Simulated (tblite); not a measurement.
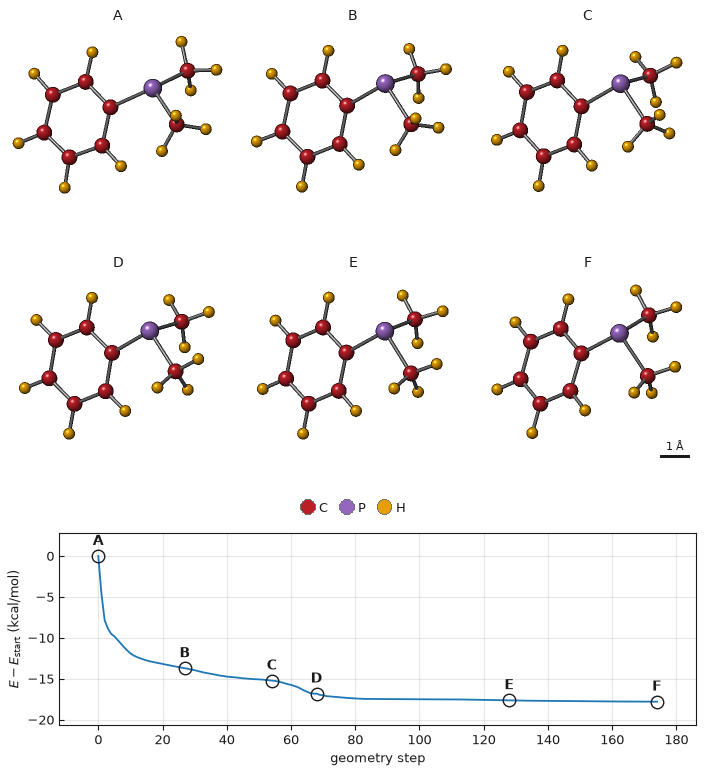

Frames of a relaxation of C$_{8}$H$_{11}$P, marked on the history of the run. The picture is a ball-and-stick view, seen at a tilt.

Method: GFN2-xTB geometry optimisation, gas phase in tblite. 

Q: What happens along the run?

A: After 174 geometry steps the energy has fallen by 17.8 kcal/mol. An H atom moves most after the best rigid fit: 1.42 Å. By element the largest moves are H 1.42 Å, P 0.42 Å, C 0.40 Å. Near-neighbour distances that change, for instance: C–H 1.140 → 1.089 Å, C–H 1.116 → 1.089 Å, C–H 1.098 → 1.080 Å, C–C 1.390 → 1.381 Å. Bond angles that change, for instance: C–P–C 112.8° → 97.8°, C–P–C 107.2° → 96.9°, C–P–C 110.8° → 100.9°. Among other motions, torsion angles change about C–P by about 65°, C–P by about 25°. From step 0 to 27: an H atom moves most (0.44 Å), energy −13.7 kcal/mol. From step 27 to 54: an H atom moves most (0.46 Å), energy −1.51 kcal/mol. From step 54 to 68: an H atom moves most (0.54 Å), energy −1.59 kcal/mol. From step 68 to 128: H atoms move most (0.30 Å), energy −0.81 kcal/mol. From step 128 to 174: an H atom moves most (0.33 Å), energy −0.18 kcal/mol.

```json
{"step": "0", "E − E(0), kcal/mol": "0.00"}
{"step": "1", "E − E(0), kcal/mol": "-4.68"}
{"step": "2", "E − E(0), kcal/mol": "-7.87"}
{"step": "3", "E − E(0), kcal/mol": "-8.86"}
{"step": "4", "E − E(0), kcal/mol": "-9.50"}
{"step": "5", "E − E(0), kcal/mol": "-9.80"}
{"step": "6", "E − E(0), kcal/mol": "-10.24"}
{"step": "7", "E − E(0), kcal/mol": "-10.68"}
{"step": "8", "E − E(0), kcal/mol": "-11.12"}
{"step": "9", "E − E(0), kcal/mol": "-11.52"}
{"step": "10", "E − E(0), kcal/mol": "-11.89"}
{"step": "19", "E − E(0), kcal/mol": "-13.09"}
{"step": "27", "E − E(0), kcal/mol": "-13.70"}
{"step": "36", "E − E(0), kcal/mol": "-14.45"}
{"step": "45", "E − E(0), kcal/mol": "-14.93"}
{"step": "53", "E − E(0), kcal/mol": "-15.17"}
{"step": "62", "E − E(0), kcal/mol": "-16.00"}
{"step": "70", "E − E(0), kcal/mol": "-16.99"}
{"step": "79", "E − E(0), kcal/mol": "-17.36"}
{"step": "88", "E − E(0), kcal/mol": "-17.46"}
{"step": "96", "E − E(0), kcal/mol": "-17.49"}
{"step": "105", "E − E(0), kcal/mol": "-17.50"}
{"step": "114", "E − E(0), kcal/mol": "-17.52"}
{"step": "122", "E − E(0), kcal/mol": "-17.57"}
{"step": "131", "E − E(0), kcal/mol": "-17.64"}
{"step": "139", "E − E(0), kcal/mol": "-17.69"}
{"step": "148", "E − E(0), kcal/mol": "-17.72"}
{"step": "157", "E − E(0), kcal/mol": "-17.75"}
{"step": "165", "E − E(0), kcal/mol": "-17.77"}
{"step": "174", "E − E(0), kcal/mol": "-17.78"}
```

Run time: the GFN2-xTB geometry optimisation behind this (20 atoms in its input) took 1.4 s of wall time on one thread of Arm Neoverse V1, with a peak memory of 0.17 GiB. The host was shared with other jobs.
